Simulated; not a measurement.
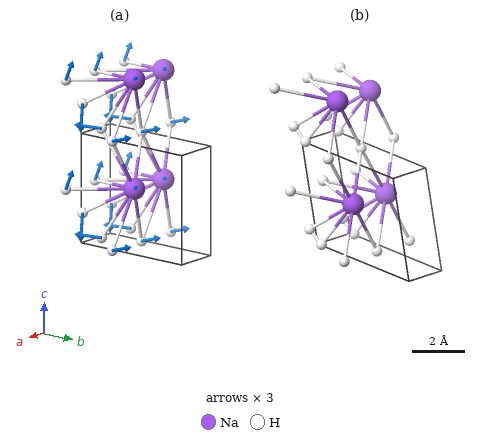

The structure of a crystal of NaH$_{4}$ (a generated structure, set up in Amm2) (coarse preliminary run) before (left) and after (right) a relaxation, at one scale. The blue arrows give the displacements (the part carried along by the change of the cell is left out), 3 times their true length.

A ball-and-stick model of the cell of the calculation, repeated 2 × 1 × 2 with one cell outlined, seen slightly off an axis.

All numbers below come from an electronic-structure code, DFT PBE, scalar-relativistic, plane waves, PAW. Settings: plane-wave cutoff 420 eV; k-point mesh 6 × 4 × 4; occupations gaussian; smearing width 0.1 eV; no spin polarisation; cell and atoms relaxed; force threshold 0.04 eV/Å; at most 70 steps.

**Summarise the run.**

The energy falls by 1.594 eV per cell of the calculation in 10 accepted moves (12 points after the start). Largest force component: 1.9 eV/Å at the start, 0.0039 eV/Å at the end. The pressure goes from −6.81 to 0.12 GPa. The line search rejected the trial step at point 2 of the run, counted from 0. At 1 point the geometry stayed and the basis and grid were re-selected for the new cell (energy shift of 6.7 meV per cell of the calculation at most each time). The largest moves relative to the cell, 0.39 Å, are those of H atoms. By element the largest moves are H 0.39 Å, Na 0.06 Å. The volume changes by −10.6 %, with a 2.876 → 3.214 Å (+11.7 %), b = c 4.271 → 4.034 Å (−5.5 %), α 98.6° → 117.6°. Near-neighbour distances that change, for instance: H–Na 3.289 → 2.127 Å, H–H 1.228 → 0.757 Å, H–Na 2.661 → 3.072 Å, Na–Na 2.876 → 3.214 Å. New near contacts form: H–Na (3.29 → 2.13 Å). The space group, which depends on the tolerance, stays Amm2 (No. 38). Cost: 24 s on 1 thread of Arm Neoverse V1, with other jobs on the host, peak memory 0.29 GiB.
